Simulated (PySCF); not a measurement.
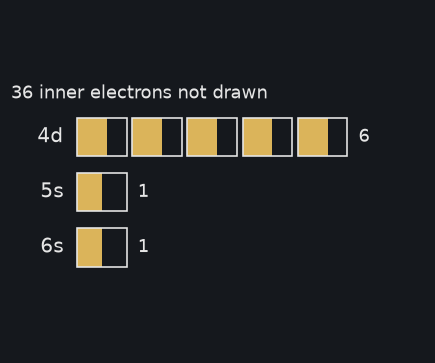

*The outer shells of the nominal configuration: a box for each of the 2l + 1 orbitals, shaded by the share of the shell that is filled, with the electron count at the right.*

Ru: atomic calculation

Ru, configuration 1s2 2s2 2p6 3s2 3p6 3d10 4s2 4p6 4d6 5s1 6s1, multiplicity 7. Computed at this level: unrestricted PW91, aug-cc-pVDZ-PP with ECP28, scalar-relativistic core potential (PySCF).

## Log (extracts)
```
damping factor = 0
level_shift factor = 0
DIIS = <class 'pyscf.scf.diis.CDIIS'>
diis_start_cycle = 1
diis_space = 10
diis_damp = 0
SCF conv_tol = 1e-09
SCF conv_tol_grad = None
number electrons alpha = 11  beta = 5
XC functionals = PW91,PW91
    J. P. Perdew. In P. Ziesche and H. Eschrig, editors, Proceedings of the 75. WE-Heraeus-Seminar and 21st Annual International Symposium on Electronic Structure of Solids, 11. Berlin, 1991. Akademie Verlag.
    J. P. Perdew, J. A. Chevary, S. H. Vosko, K. A. Jackson, M. R. Pederson, D. J. Singh, and C. Fiolhais.,  Phys. Rev. B 46, 6671 (1992)
    J. P. Perdew, J. A. Chevary, S. H. Vosko, K. A. Jackson, M. R. Pederson, D. J. Singh, and C. Fiolhais.,  Phys. Rev. B 48, 4978 (1993)
    J. P. Perdew. In P. Ziesche and H. Eschrig, editors, Proceedings of the 75. WE-Heraeus-Seminar and 21st Annual International Symposium on Electronic Structure of Solids, 11. Berlin, 1991. Akademie Verlag.
    J. P. Perdew, J. A. Chevary, S. H. Vosko, K. A. Jackson, M. R. Pederson, D. J. Singh, and C. Fiolhais.,  Phys. Rev. B 46, 6671 (1992)
    J. P. Perdew, J. A. Chevary, S. H. Vosko, K. A. Jackson, M. R. Pederson, D. J. Singh, and C. Fiolhais.,  Phys. Rev. B 48, 4978 (1993)
cycle= 1 E= -94.3237727880353  delta_E= -0.0072  |g|= 0.0331  |ddm|= 0.57
cycle= 2 E= -94.3237598052996  delta_E= 1.3e-05  |g|= 0.034  |ddm|= 0.117
cycle= 3 E= -94.324191962295  delta_E= -0.000432  |g|= 0.000917  |ddm|= 0.0587
cycle= 4 E= -94.3241937978984  delta_E= -1.84e-06  |g|= 0.000164  |ddm|= 0.0113
cycle= 5 E= -94.3241947782629  delta_E= -9.8e-07  |g|= 8.92e-05  |ddm|= 0.0109
cycle= 6 E= -94.3241952155818  delta_E= -4.37e-07  |g|= 5.13e-06  |ddm|= 0.0134
cycle= 7 E= -94.324195215805  delta_E= -2.23e-10  |g|= 5.6e-07  |ddm|= 0.000318
converged SCF energy = -94.324195215805  <S^2> = 12.000476  2S+1 = 7.0001361
```

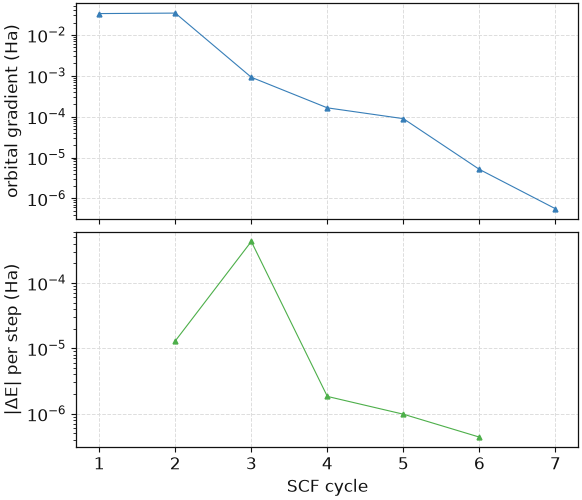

*Convergence: orbital gradient and change of the energy from step to step (the smallest changes aren't drawn) against the SCF cycle.*

The residual falls almost steadily, with no more than small rises or pauses. It goes from 0.033 to 5.6×10⁻⁷ in 7 steps.

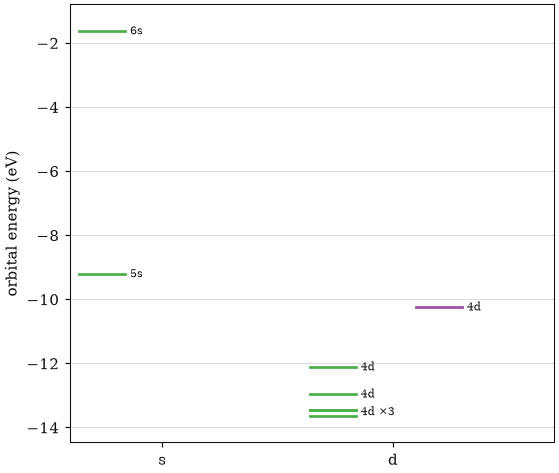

*Orbital energies of the mean field, from the top down to −13.6 eV, by angular momentum, α spin at the left of each column and β at the right; ×n counts the orbitals under one label. Empty levels that the record names by l alone aren't drawn.*

The highest filled orbital is 6s α at −1.64 eV, the lowest empty one d β at −10.1 eV.

## The input
```python
from pyscf import gto, scf, dft, mp, cc
mol = gto.M(atom="Ru 0 0 0", charge=0, spin=6, symmetry="D2h",
            basis="aug-cc-pVDZ-PP",
            ecp="aug-cc-pVDZ-PP")
mf = dft.UKS(mol, xc="PW91,PW91")
mf.irrep_nelec = {'Ag': (5, 1), 'B1g': (1, 1), 'B2g': (1, 0), 'B3g': (1, 0), 'B1u': (1, 1), 'B2u': (1, 1), 'B3u': (1, 1)}
mf.kernel()
```

The script is an equivalent of what the driver set up; the driver started from orbitals of its own, so the log can be shorter than this script's would be, and it computed the properties (radii, ⟨L²⟩, response) afterwards. It held the occupations shell by shell, which the script's counts by irreducible representation don't always enforce.

## Results in brief

- outcome: converged
- total energy (valence electrons, under a core potential): −94.324195 hartree
- ⟨S²⟩: 12.000
- ⟨L²⟩: 6.02
- SCF iterations: 7
- hardware: 1 CPU thread, shared host
- CPU time: 0.73 s (integrals apart)

## Remarks

The driver held the occupations shell by shell, and empty p levels lie below the filled 6s. This is not the ground configuration of the species.
